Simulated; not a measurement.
**HfTe2 (model cell, started as fluorite): from the cell to its phonons**

Wanted: phonon frequencies of HfTe2 (model cell, started as fluorite) and what follows from them.

Main program and level: unnamed code; DFT PBEsol, scalar-relativistic, plane waves, PAW; PAW set soft_1.

The structure was built from a prototype and need not be the compound's stable phase.

### 1. Starting point

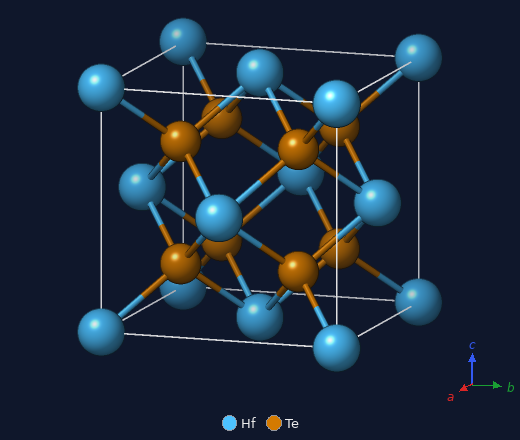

The cell as given, slightly off an axis (hafnium blue, tellurium orange). This picture shows the conventional cell, with its axes. Some periodic images of atoms are drawn too.

### 2. Relaxation

The cell and atoms are relaxed, since residual forces and stress would shift the frequencies.

Input file input.yaml:

```yaml
crystal:
  lattice:
    - [0.0, 3.47288, 3.47288]
    - [3.47288, 0.0, 3.47288]
    - [3.47288, 3.47288, 0.0]
  atoms:
    - { symbol: Hf, position: [0.0, 0.0, 0.0] }
    - { symbol: Te, position: [0.25, 0.25, 0.25] }
    - { symbol: Te, position: [0.75, 0.75, 0.75] }
kpoints:
  mp_grid: { grid: [10, 10, 10] }
hamiltonian:
  xc: pbesol
  pseudopotentials: { kind: paw, paw: { folder: soft_1 }, xc_functional: pbe }
scf:
  occupations: { method: gaussian, width: 0.1 }
output:
  forces: true
  stress: true
  eigenvalues: true
  write_density: true
  write_potential: true
  elf: true
  volumetric_format: npy
relax:
  adjacent_minimum: "off"
  f_tol: 0.005
  max_steps: 80
  cell: { stress_tol: 0.05 }
```

Launch:

```bash
$ dft run input.yaml --threads 4 --pin off --max-ram 10240MiB --backend cpu --events-out ev --progress --plain --runs-dir out
```

Numbers of over 12 decimals in the logs are rounded to 6 here.

The program printed:

```text
Engine: dft, aarch64-unknown-linux-gnu
Pseudopotentials: kind: paw
Pseudopotential: Hf, paw, valence charge 26, recommended cutoff 420 eV (normal), soft_1/Hf.paw
Pseudopotential: Te, paw, valence charge 16, recommended cutoff 420 eV (normal), soft_1/Te.paw
Functional definition: PBEsol
  exchange = pbesol_x
  correlation = pbesol_c
Crystal: 3 atoms, lattice volume = 83.772 Å³
Basis set: ecut = 420 eV, 1639 PW (Γ), exchange–correlation on 72×72×72 points (8 copies of the dense FFT grid, shifted against one another)
Bands: 35, of which v1, the nominal top of the filled ones, is band 29 counted from 1 (28 counted from 0)
Symmetry: 48 space group operations
Space group: Fm-3m (ITA 225), of the structure as read, at distance tolerance 4.4e-5 Å
k-points: 47 of 1000
Non-local potential: Hf, projectors of the file, l = 0: 3, l = 1: 2, l = 2: 2, l = 3: 3
Non-local potential: Te, projectors of the file, l = 0: 2, l = 1: 2, l = 2: 2, l = 3: 1
PAW form: soft (Blöchl's): semilocal exchange-correlation on the pseudo side does not see the compensation charge
PAW frozen core: Hf, regenerated for the run's functional, and the local potential with it (the file was generated under x = pbe(κ = 0.804, μ = 0.219515), c = pbe(β = 0.066725))
PAW frozen core: Te, regenerated for the run's functional, and the local potential with it (the file was generated under x = pbe(κ = 0.804, μ = 0.219515), c = pbe(β = 0.066725))
PAW one-centre angular grid: Hf, 590 points (default); XC on 64 Gauss nodes
PAW one-centre angular grid: Te, 590 points (default); XC on 64 Gauss nodes
Initial density: superposition of atomic densities (chi_scale 0.1, normalization cell, long waves kept (reshape's long-wave potential 0.00 eV rms))
Initial wavefunctions: pseudopotential atomic-orbital guess
Functional: x = pbesol(κ = 0.804, μ = 0.123457), c = pbesol(β = 0.046)
SCF iter   1: F=—  HF=-29405.804397 eV  |F-HF|=—  |Δ(HF+E_count)|=         —  Δρ=8.06e-2  dr2=1.39e1  ethr=3.10e-3  ⟨swp⟩=6.1  Hψ=6384  notcnv=0
preconditioner: auto → LDOS  [metal: Δε(μ)=0.004 eV  Ē_g=12.612 eV  σ=0.100 eV  W_gap=0.02  n_scr=26 (ndim 8)  ℏωp=22.2 eV  f_vac=0.045  D(μ)=6.53/eV (n_scr^D=64)  β→1.0]
SCF iter   2: F=—  HF=-29403.703869 eV  |F-HF|=—  |Δ(HF+E_count)|=    2.10e0  Δρ=4.14e-2  dr2=1.22e0  ethr=3.10e-3  ⟨swp⟩=4.0  Hψ=4003  notcnv=0  defer=32
SCF iter   3: F=—  HF=-29403.329853 eV  |F-HF|=—  |Δ(HF+E_count)|=   3.74e-1  Δρ=8.60e-3  dr2=3.31e-2  ethr=2.11e-3  ⟨swp⟩=3.0  Hψ=3521  notcnv=0  defer=36
SCF iter   4: F=—  HF=-29403.300682 eV  |F-HF|=—  |Δ(HF+E_count)|=   2.92e-2  Δρ=6.36e-3  dr2=2.58e-2  ethr=5.70e-5  ⟨swp⟩=4.8  Hψ=3830  notcnv=0  defer=35
SCF iter   5: F=—  HF=-29403.283948 eV  |F-HF|=—  |Δ(HF+E_count)|=   1.67e-2  Δρ=2.47e-3  dr2=5.62e-3  ethr=4.45e-5  ⟨swp⟩=2.0  Hψ=2736  notcnv=0  defer=35
SCF iter   6: F=—  HF=-29403.281701 eV  |F-HF|=—  |Δ(HF+E_count)|=   2.25e-3  Δρ=6.11e-4  dr2=3.51e-4  ethr=9.68e-6  ⟨swp⟩=3.0  Hψ=3148  notcnv=0  defer=35
SCF iter   7: F=—  HF=-29403.281583 eV  |F-HF|=—  |Δ(HF+E_count)|=   1.18e-4  Δρ=7.13e-5  dr2=5.56e-6  ethr=6.04e-7  ⟨swp⟩=2.0  Hψ=2979  notcnv=0  defer=35
SCF iter   8: F=—  HF=-29403.281584 eV  |F-HF|=—  |Δ(HF+E_count)|=   4.62e-7  Δρ=5.80e-6  dr2=2.46e-8  ethr=1.72e-10  ⟨swp⟩=12.7  Hψ=13913  notcnv=0
SCF iter   9: F=-29403.281584 eV  HF=-29403.281584 eV  |F-HF|=2.91e-10  |Δ(HF+E_count)|=   1.98e-8  Δρ=4.79e-7  dr2=3.27e-10  ethr=4.24e-11  ⟨swp⟩=6.0  Hψ=10423  notcnv=0
SCF 1 converged in 9 iterations: F = -29403.281584 eV  dr2 = 3.27e-10
  greatest PAW one-centre occupation: 0.998 electrons in one spin orbital (limit 2), on the Te atom at site 2 (counted from 0), in its partial waves of l = 2
relax step   1: F+E_penalty+E_count = -29403.28158354 eV  Δ(F+E_penalty+E_count) = +0.000e0 eV  max|allowed force component| = 1.388e-17 eV/Å  Δτ_max = 0.0000 Å  P = +1.418 GPa  Ω = 83.772 Å³  (9 SCF iters, dr2 threshold 1.00e-7 eV, accepted)
Crystal: 3 atoms, lattice volume = 86.984 Å³
Basis set: ecut = 420 eV, 1687 PW (Γ), exchange–correlation on 72×72×72 points (8 copies of the dense FFT grid, shifted against one another)
Initial density: handed on by an earlier stage of this run
Initial wavefunctions: those handed on with the density
iter 1 solved again at ethr=8.55e-5 eV; its pass at ethr=3.10e-3 eV (dr2=4.96e-2 eV) is discarded
SCF iter   1: F=—  HF=-29403.292710 eV  |F-HF|=—  |Δ(HF+E_count)|=         —  Δρ=4.33e-3  dr2=5.05e-2  ethr=8.55e-5  ⟨swp⟩=1.0  Hψ=7726  notcnv=0
preconditioner: auto → LDOS  [metal: Δε(μ)=0.014 eV  Ē_g=11.222 eV  σ=0.100 eV  W_gap=0.08  n_scr=26 (ndim 8)  ℏωp=21.8 eV  f_vac=0.079  D(μ)=1.22/eV (n_scr^D=8)  β→1.0]
SCF iter   2: F=—  HF=-29403.286992 eV  |F-HF|=—  |Δ(HF+E_count)|=   5.72e-3  Δρ=3.73e-3  dr2=2.80e-2  ethr=8.55e-5  ⟨swp⟩=2.1  Hψ=2362  notcnv=0
SCF iter   3: F=—  HF=-29403.281413 eV  |F-HF|=—  |Δ(HF+E_count)|=   5.58e-3  Δρ=5.42e-4  dr2=4.84e-4  ethr=4.82e-5  ⟨swp⟩=2.1  Hψ=2377  notcnv=0
SCF iter   4: F=—  HF=-29403.281270 eV  |F-HF|=—  |Δ(HF+E_count)|=   1.43e-4  Δρ=2.97e-4  dr2=4.56e-5  ethr=8.34e-7  ⟨swp⟩=2.0  Hψ=3012  notcnv=0
SCF iter   5: F=—  HF=-29403.281229 eV  |F-HF|=—  |Δ(HF+E_count)|=   4.12e-5  Δρ=6.74e-5  dr2=4.79e-6  ethr=7.86e-8  ⟨swp⟩=2.0  Hψ=2734  notcnv=0
SCF iter   6: F=-29403.281229 eV  HF=-29403.281229 eV  |F-HF|=9.07e-8  |Δ(HF+E_count)|=   5.12e-7  Δρ=1.64e-5  dr2=2.47e-7  ethr=5.17e-10  ⟨swp⟩=9.4  Hψ=14071  notcnv=0
SCF 2 converged in 6 iterations: F = -29403.281229 eV  dr2 = 2.47e-7
  greatest PAW one-centre occupation: 0.998 electrons in one spin orbital (limit 2), on the Hf atom at site 0 (counted from 0), in its partial waves of l = 3
relax step   2: F+E_penalty+E_count = -29403.28122865 eV  Δ(F+E_penalty+E_count) = +3.549e-4 eV  max|allowed force component| = 4.742e-17 eV/Å  Δτ_max = 0.0000 Å  P = -1.307 GPa  Ω = 86.984 Å³  energy of the carried Pulay correction = -6.529e-4 eV  (6 SCF iters, dr2 threshold 3.00e-7 eV, accepted)
Crystal: 3 atoms, lattice volume = 85.413 Å³
iter 1 solved again at ethr=2.03e-5 eV; its pass at ethr=3.10e-3 eV (dr2=1.18e-2 eV) is discarded
SCF iter   1: F=—  HF=-29403.290787 eV  |F-HF|=—  |Δ(HF+E_count)|=         —  Δρ=2.14e-3  dr2=1.20e-2  ethr=2.03e-5  ⟨swp⟩=1.6  Hψ=7548  notcnv=0
preconditioner: auto → LDOS  [metal: Δε(μ)=0.017 eV  Ē_g=11.316 eV  σ=0.100 eV  W_gap=0.10  n_scr=26 (ndim 8)  ℏωp=22.0 eV  f_vac=0.072  D(μ)=1.76/eV (n_scr^D=14)  β→1.0]
SCF iter   2: F=—  HF=-29403.288534 eV  |F-HF|=—  |Δ(HF+E_count)|=   2.25e-3  Δρ=1.05e-3  dr2=1.57e-3  ethr=2.03e-5  ⟨swp⟩=2.0  Hψ=1949  notcnv=0
SCF iter   3: F=—  HF=-29403.288275 eV  |F-HF|=—  |Δ(HF+E_count)|=   2.59e-4  Δρ=2.73e-4  dr2=9.05e-5  ethr=2.71e-6  ⟨swp⟩=2.0  Hψ=2533  notcnv=0
SCF iter   4: F=—  HF=-29403.288210 eV  |F-HF|=—  |Δ(HF+E_count)|=   6.52e-5  Δρ=1.08e-4  dr2=6.41e-6  ethr=1.56e-7  ⟨swp⟩=2.0  Hψ=3011  notcnv=0
SCF iter   5: F=—  HF=-29403.288208 eV  |F-HF|=—  |Δ(HF+E_count)|=   1.20e-6  Δρ=2.66e-5  dr2=6.58e-7  ethr=1.11e-8  ⟨swp⟩=2.0  Hψ=2691  notcnv=0
SCF iter   6: F=-29403.288208 eV  HF=-29403.288208 eV  |F-HF|=9.86e-10  |Δ(HF+E_count)|=   8.53e-8  Δρ=5.48e-6  dr2=2.24e-8  ethr=5.17e-10  ⟨swp⟩=10.8  Hψ=12771  notcnv=0
SCF 3 converged in 6 iterations: F = -29403.288208 eV  dr2 = 2.24e-8
relax step   3: F+E_penalty+E_count = -29403.28820824 eV  Δ(F+E_penalty+E_count) = -6.980e-3 eV  max|allowed force component| = 8.789e-17 eV/Å  Δτ_max = 0.0000 Å  P = -0.036 GPa  Ω = 85.413 Å³  energy of the carried Pulay correction = -3.388e-4 eV  (6 SCF iters, dr2 threshold 3.00e-7 eV, accepted)
Initial wavefunctions: pseudopotential atomic-orbital guess (no wavefunctions were taken with the density)
iter 1 solved again at ethr=3.04e-7 eV; its pass at ethr=3.10e-3 eV (dr2=1.76e-4 eV) is discarded
SCF iter   1: F=—  HF=-29403.288366 eV  |F-HF|=—  |Δ(HF+E_count)|=         —  Δρ=1.67e-4  dr2=6.03e-7  ethr=3.04e-7  ⟨swp⟩=3.2  Hψ=10823  notcnv=0
preconditioner: auto → LDOS  [metal: Δε(μ)=0.026 eV  Ē_g=11.297 eV  σ=0.100 eV  W_gap=0.14  n_scr=26 (ndim 8)  ℏωp=22.0 eV  f_vac=0.073  D(μ)=1.64/eV (n_scr^D=14)  β→1.0]
SCF iter   2: F=—  HF=-29403.288555 eV  |F-HF|=—  |Δ(HF+E_count)|=   1.88e-4  Δρ=2.20e-5  dr2=3.50e-7  ethr=1.04e-9  ⟨swp⟩=2.7  Hψ=3097  notcnv=0
SCF iter   3: F=—  HF=-29403.288554 eV  |F-HF|=—  |Δ(HF+E_count)|=   4.40e-7  Δρ=1.09e-5  dr2=9.43e-8  ethr=6.04e-10  ⟨swp⟩=2.0  Hψ=3028  notcnv=0
SCF iter   4: F=—  HF=-29403.288554 eV  |F-HF|=—  |Δ(HF+E_count)|=   7.66e-8  Δρ=1.95e-6  dr2=2.57e-9  ethr=1.63e-10  ⟨swp⟩=2.0  Hψ=3007  notcnv=0
SCF iter   5: F=—  HF=-29403.288554 eV  |F-HF|=—  |Δ(HF+E_count)|=   1.77e-9  Δρ=3.08e-7  dr2=1.34e-10  ethr=4.42e-12  ⟨swp⟩=2.0  Hψ=3016  notcnv=0
SCF iter   6: F=-29403.288554 eV  HF=-29403.288554 eV  |F-HF|=2.18e-11  |Δ(HF+E_count)|=  1.38e-10  Δρ=6.65e-8  dr2=4.59e-12  ethr=1.00e-12  ⟨swp⟩=6.2  Hψ=8004  notcnv=0
SCF 4 converged in 6 iterations: F = -29403.288554 eV  dr2 = 4.59e-12
relax step   4: F+E_penalty+E_count = -29403.28855437 eV  Δ(F+E_penalty+E_count) = -3.461e-4 eV  max|allowed force component| = 7.556e-17 eV/Å  Δτ_max = 0.0000 Å  P = -0.036 GPa  Ω = 85.413 Å³  stress off target by 3.61e-2 GPa  SCF on the basis re-selected at this cell (its energy is not comparable with the rows above)  (6 SCF iters)
basis re-selected at this cell: Δ(F+E_penalty+E_count) = -3.461e-4 eV, ΔP = -0.000 GPa vs the last step (what re-selecting the basis moved, of the pressure what is left beyond the Pulay correction that the steps carried, after the strain that the cell walked since its last selection, with what the two solves' SCF thresholds leave and, on support functions, any second-order correction that the steps lacked; it is no m [...]
SCF converged after 6 iterations
Free energy (F): -29403.288554 eV
Harris-Foulkes:  -29403.288554 eV  (|F-HF|=2.18e-11)
Internal energy: -29403.280345 eV  (E = F + TS)
E sigma→0 (E₀):  -29403.284450 eV
Entropy (-TS):   -0.008209 eV (-2.736 meV/atom)
Fermi energy:    12.265468 eV
--- Per-component energies (eV) ---
  E_band       = -614.737487
  E_kinetic    = 753.038040
  E_local      = -10805.372397  (includes V_loc(G=0)·N_el)
  E_nonlocal   = 203.356447
  E_hartree    = 5273.066716
  E_xc         = -507.181323
  E_vxc        = -457.968536  (∫ρ·V_xc dr)
  E_paw        = -16763.598361  (= ΣΔE_a)
  E_vpaw       = -853.924988  (= ΣTr[D̂ρ^β])
  E_aug_tail   = 0.000278  (compensation charges beyond the density's cutoff)
  E_ewald      = -7558.590423
  E_core_change = 2.000679  (= ΣΔE_core)
  E_smearing   = -0.008209  (= −TS)
  E_closure    = 0.000000  (closes the sum)
  Σ components = -29403.288554   (vs F -29403.288554, Δ=0.00e0)
--- Forces (eV/Å), atoms counted from 1 ---
  atom   1  Hf    -0.00000000    -0.00000000     0.00000000
  atom   2  Te     0.00000000    -0.00000000     0.00000000
  atom   3  Te    -0.00000000    -0.00000000     0.00000000
  max |Σ_I F_I| component: 3.24e-17 eV/Å
--- Stress (GPa, compression-positive) ---
       -0.036061      -0.000000      -0.000000
       -0.000000      -0.036061      -0.000000
       -0.000000      -0.000000      -0.036061
  P = ⅓ Tr σ = -0.0361 GPa (-0.361 kbar)
--- Band table (eV; the first three rows and the last of 47) ---
  k-point 0: bands = [... 25 lower, 7.5401, 11.7969, 11.7969, 11.7969, 12.2122, 12.2122, 15.1646, 15.2066, ... 2 higher]
  k-point 1: bands = [... 25 lower, 7.7527, 11.2638, 11.2638, 11.3103, 12.6713, 12.6713, 14.6031, 15.2135, ... 2 higher]
  k-point 2: bands = [... 25 lower, 8.2587, 10.3651, 10.6271, 10.6271, 12.9689, 12.9689, 14.0200, 15.4129, ... 2 higher]
  k-point 46: bands = [... 25 lower, 8.7058, 9.6581, 10.8592, 12.3892, 13.0471, 13.1658, 14.4243, 14.6580, ... 2 higher]
--- Relaxed structure (3 steps of the walk, 3 accepted, 1 SCFs on fresh bases) ---
  F+E_penalty+E_count = -29403.28855437 eV   max|allowed force component| = 7.556e-17 eV/Å   (the final SCF, on the basis selected at the relaxed cell)
  cell:  # Å, volume = 85.4133 Å³
    - [0, 3.495414, 3.495414]
    - [3.495414, 0, 3.495414]
    - [3.495414, 3.495414, 0]
  atoms:
    - { symbol: Hf, position: [0, 0, 0] }
    - { symbol: Te, position: [0.250000, 0.250000, 0.250000] }
    - { symbol: Te, position: [0.75, 0.75, 0.75] }
```

Run time: 11 s. Hardware: 4 threads of Arm Neoverse V1, shared host; peak memory 0.49 GiB; 43 s of CPU time.

Relaxation path:

| step | energy less that of the first step (eV) | largest force component (eV/Å) | pressure (GPa) | volume (Å³) |
| --- | --- | --- | --- | --- |
| 1 | 0.0000 | 0.0000 | 1.42 | 83.77 |
| 2 | 0.0004 | 0.0000 | -1.31 | 86.98 |
| 3 | -0.0066 | 0.0000 | -0.04 | 85.41 |
| 4* | -0.0070 | 0.0000 | -0.04 | 85.41 |

Relaxation steps marked * repeat the geometry before them on a plane-wave basis chosen anew for their cell, so energy and pressure can jump there.

Forces are held to the 48 operations that the run works with; a distortion that breaks them can't arise in this run.

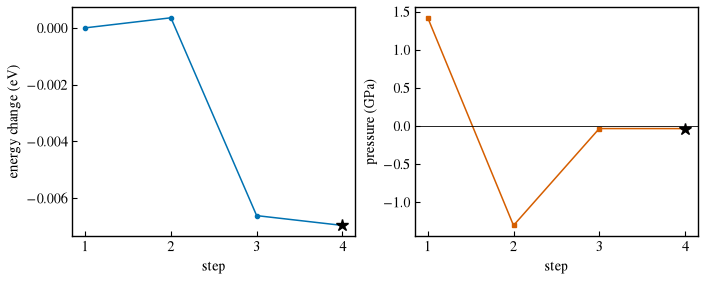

Energy and pressure along the relaxation. Stars mark steps on a basis chosen anew.

| conventional cell, symmetrised | before | after | change |
| --- | --- | --- | --- |
| a (Å) | 6.946 | 6.991 | +0.6 % |
| b (Å) | 6.946 | 6.991 | +0.6 % |
| c (Å) | 6.946 | 6.991 | +0.6 % |
| volume (Å³/atom) | 27.92 | 28.47 | +2.0 % |

The relaxed structure:

```cif
data_structure
_symmetry_space_group_name_H-M 'P 1'
_symmetry_Int_Tables_number 1
_cell_length_a 4.9433
_cell_length_b 4.9433
_cell_length_c 4.9433
_cell_angle_alpha 60.000
_cell_angle_beta 60.000
_cell_angle_gamma 60.000
_cell_volume 85.41
loop_
_atom_site_label
_atom_site_type_symbol
_atom_site_fract_x
_atom_site_fract_y
_atom_site_fract_z
_atom_site_occupancy
Hf1 Hf 0.00000 0.00000 0.00000 1
Te2 Te 0.25000 0.25000 0.25000 1
Te3 Te 0.75000 0.75000 0.75000 1
```

This step gave:

* pressure: -0.03606 GPa
* volume per atom: 28.47 Å³
* gap on the k-mesh: 0 eV

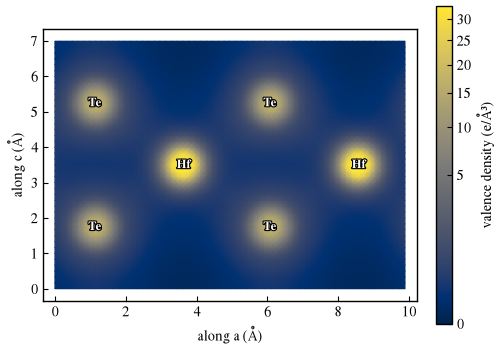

Valence density in the ac plane of a cell with a along [110], b along [-110] and c along [001] of the cube at fractional y = 0.000, with atoms of Hf and Te within 0.2 Å of it. It is the smooth field of the valence electrons, not physical close to the nuclei. The map starts off the cell's origin, so that atoms lie inside it. The colour scale is stretched toward low values.

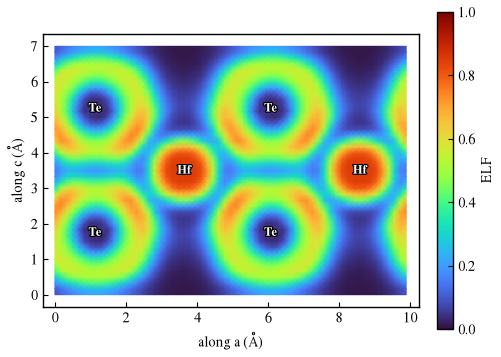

ELF in the ac plane of a cell with a along [110], b along [-110] and c along [001] of the cube at fractional y = 0.000, with atoms of Hf and Te within 0.2 Å of it. It is the smooth field of the valence electrons, not physical close to the nuclei. The map starts off the cell's origin, so that atoms lie inside it.

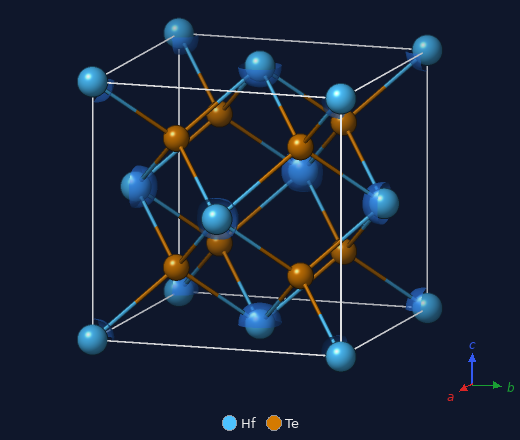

Surface of ELF = 0.77.

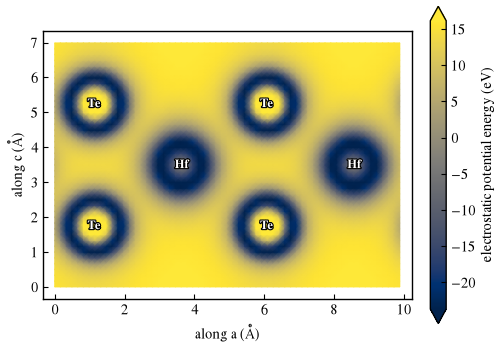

Electrostatic potential energy in the ac plane of a cell with a along [110], b along [-110] and c along [001] of the cube at fractional y = 0.000, with atoms of Hf and Te within 0.2 Å of it. With pseudopotentials it is smooth inside the atoms' cores, unlike the true potential. The map starts off the cell's origin, so that atoms lie inside it.

In this step the volume went from 27.92 to 28.47 Å³/atom.

### 3. Relaxing to small forces for the phonons

Phonons need a cell at rest on their own settings, so the relaxation is repeated with tight tolerances on forces and stress on the k mesh and occupations of the first response run.

Input file input.yaml:

```yaml
crystal:
  lattice:
    - [0.0, 3.4954137021, 3.4954137021]
    - [3.4954137021, 0.0, 3.4954137021]
    - [3.4954137021, 3.4954137021, 0.0]
  atoms:
    - { symbol: Hf, position: [0.0, 0.0, 0.0] }
    - { symbol: Te, position: [0.25, 0.25, 0.25] }
    - { symbol: Te, position: [0.75, 0.75, 0.75] }
kpoints:
  mp_grid: { grid: [12, 12, 12] }
hamiltonian:
  xc: pbesol
  pseudopotentials: { kind: paw, paw: { folder: soft_1 }, xc_functional: pbe }
scf:
  occupations: { method: methfessel_paxton, width: 0.2 }
output:
  forces: true
  stress: true
  eigenvalues: true
relax:
  adjacent_minimum: "off"
  f_tol: 0.001
  max_steps: 60
  cell: { stress_tol: 0.01 }
```

The program printed:

```text
[...]
Crystal: 3 atoms, lattice volume = 85.413 Å³
Basis set: ecut = 420 eV, 1687 PW (Γ), exchange–correlation on 72×72×72 points (8 copies of the dense FFT grid, shifted against one another)
Bands: 35, of which v1, the nominal top of the filled ones, is band 29 counted from 1 (28 counted from 0)
Symmetry: 48 space group operations
[...]
k-points: 72 of 1728
[...]
--- Relaxed structure (3 steps of the walk, 3 accepted, 1 SCFs on fresh bases) ---
[...]
cell:  # Å, volume = 85.3239 Å³
    - [0, 3.494192, 3.494192]
    - [3.494192, 0, 3.494192]
    - [3.494192, 3.494192, 0]
  atoms:
    - { symbol: Hf, position: [0, 0, 0] }
    - { symbol: Te, position: [0.250000, 0.250000, 0.250000] }
    - { symbol: Te, position: [0.750000, 0.750000, 0.750000] }
[key lines of the parts left out:]
SCF converged after 5 iterations
Free energy (F): -29403.283134 eV
Fermi energy:    12.315039 eV
P = ⅓ Tr σ = -0.0002 GPa (-0.002 kbar)
```

The job ended after 14 s (4 threads; peak memory 0.53 GiB).

Little changed from the start: no atom moved by 0.005 Å and no cell edge by 0.1 %.

Numbers from this step:

```yaml
pressure: -1.83e-4 GPa
volume_per_atom: 28.44 Å³
```

The forces vanish by symmetry and the pressure is 0.000 GPa, within the tolerances set. The cell now holds 28.44 Å³/atom.

(Part 1 of 2 ends here.)

[Logs are printed without paths, hosts, clocks, repeated set-up lines and the standing remarks that a program may print on its own settings, such as how far it seeks lower states.]

[Hosts, paths, dates, database ids (printed as entryN), source tags and the programs' standing remarks are cut or masked in the printed files.]
